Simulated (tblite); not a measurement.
Run report: CH3AlCl2, frequency calculation

- system: CH3AlCl2
- method: GFN2-xTB harmonic vibrations, gas phase (tblite 0.8.0)

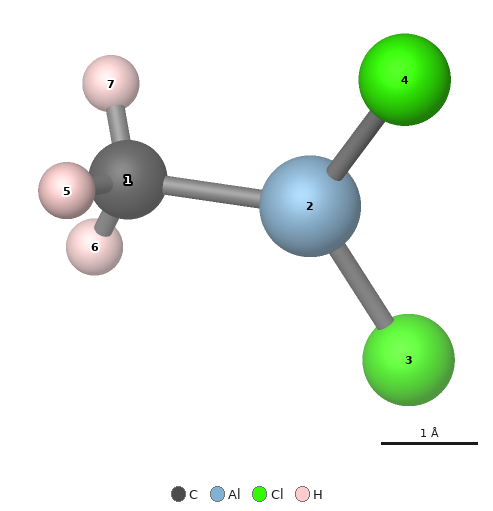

**Figure 1.** The input geometry (ball-and-stick view, seen at a tilt; atoms are numbered from 1 in the order of the input). Sticks mark near contacts. Bond lengths as drawn: Al–C 1.99 Å, Al–Cl 2.04 Å and C–H 1.09 Å.

Input file:
```
{"job": {"kind": "ir", "xc": "GFN2-xTB", "basis": "xTB"}, "charge": 0, "multiplicity": 1}
C     -0.964190    -0.169112    -0.010582
Al     0.996290     0.163712    -0.009745
Cl     2.337407    -1.367503    -0.005742
Cl     1.728985     2.063064    -0.007284
H     -1.422467     0.136151     0.933352
H     -1.202172    -1.222941    -0.163195
H     -1.467185     0.406438    -0.790960
```

The first line tells a small driver script what to run in tblite; the rest is the geometry in Å.

Machine: 1 CPU thread, shared host.

Launched with:
```bash
OMP_NUM_THREADS=1 python <driver script> task.json out
```

Log:
```
mode    cm-1     km/mol
  1      35.9      0.00
  2     115.2      4.36
  3     127.0      9.31
  4     195.6      1.85
  5     422.8      6.20
  6     570.8      2.63
  7     592.7     34.11
  8     653.7    267.96
  9     661.2    102.03
 10    1287.9      3.78
 11    1436.7      4.03
 12    1447.9      1.04
 13    2952.2      4.47
 14    2966.0     13.36
 15    2976.4     18.10
ZPE 98.344  H(298)-E 118.073  G(298)-E 15.496 kJ/mol  S 344.04 J/(mol K)
```

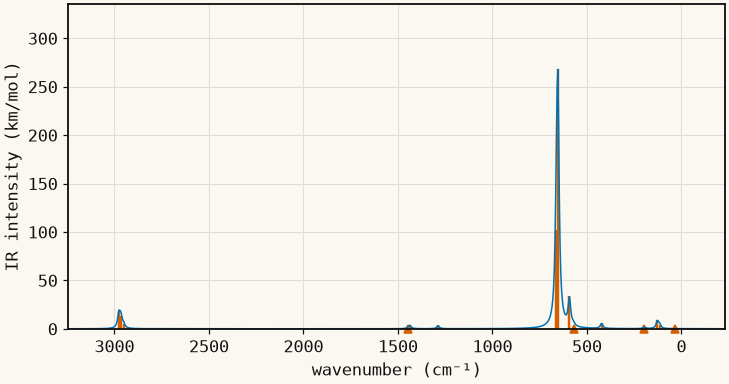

**Figure 2.** Harmonic infrared spectrum, unscaled: sticks (degenerate modes added up, dark ones marked on the axis) with a Lorentzian envelope of 16 cm⁻¹ full width, scaled to the tallest stick. 15 modes from 36 to 2976 cm⁻¹, none imaginary. The strongest line is at 654 cm⁻¹ (268 km/mol). All modes, in cm⁻¹ (km/mol): 36 (0.0), 115 (4.4), 127 (9.3), 196 (1.9), 423 (6.2), 571 (2.6), 593 (34), 654 (268), 661 (102), 1288 (3.8), 1437 (4.0), 1448 (1.0), 2952 (4.5), 2966 (13.4), 2976 (18.1).

Summary:

```csv
quantity,value
outcome,converged
total energy,−380.1166 eV
zero-point energy,23.5050 kcal/mol
peak memory,0.19 GiB
```

The GFN2-xTB harmonic vibrations run behind this (7 atoms in its input) needed 0.16 s on one thread of Arm Neoverse V2. The machine was shared with other jobs, which can slow a run.
